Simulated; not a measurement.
# A thicker film of SrZrO3 (001), SrO faces from two thinner ones

In a field along its normal an insulating film takes a dipole p. Written as a length, p/(ε₀AE), it should grow by 1 − 1/ε for each ångström added.

**Method.** Plane waves with PAW datasets (the program's set soft_1), PBEsol; perovskite films relaxed at a bulk in-plane lattice constant near the measured one, then held in weak fields of both signs with a dipole correction (A is the cell's area, E the outer field).

| run | distance between the outer atoms (Å) | p/(ε₀AE) (Å) |
| --- | --- | --- |
| 2 units | 8.305 | 8.645 |
| 3 units | 12.449 | 11.846 |
| 5 units | 20.738 | ? |

Q: Estimate the withheld value from the rows shown.

Two rows fix a line: slope = (11.846 − 8.645) / (12.449 − 8.305) = 0.7724, intercept 2.2303. That slope means ε = 1/(1 − 0.7724) = 4.39. At 20.738 it gives 0.7724 × 20.738 + 2.2303 = 18.248 Å, beyond the rows fitted. Rounding of the rows alone allows about ±0.004 Å there; two rows can't show whether the line holds.

The run itself gives 18.327 Å: a miss of +0.079 Å, or 0.4 % of the value. The length is met to within 1 %, though ε is more sensitive than the length: the two thickest films give ε = 4.58.

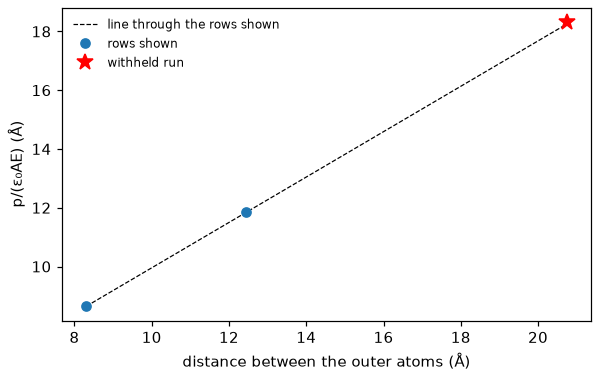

The fit and the withheld run.

Caveats: This is the electronic response alone. A unit is one step of the cut along the normal (a plane, a pair of planes or a cell), and the layers relax along it, away from their bulk spacing where the functional's lattice constant differs from the one held.

Measured cost of this study's runs, whether or not they are used above (PBEsol, k-mesh 6×6×1, cutoff 420 eV), all on 4 threads of Arm Neoverse V1, shared host:

| run | formula | atoms | runs | wall time |
| --- | --- | --- | --- | --- |
| relaxation of atoms | Sr3Zr2O7 | 12 | 3 | 37 to 65 s each |
| SCF | Sr3Zr2O7 | 12 | 2 | 13 s each |
| relaxation of atoms | Sr4Zr3O10 | 17 | 1 | 2.1 min |
| SCF | Sr4Zr3O10 | 17 | 2 | 24 s each |
| relaxation of atoms and DOS | Sr6Zr5O16 | 27 | 1 | 5.3 min |
| SCF | Sr6Zr5O16 | 27 | 2 | 61 to 62 s each |
| relaxation of atoms | Sr6Zr5O16 | 27 | 2 | 3.3 min each |
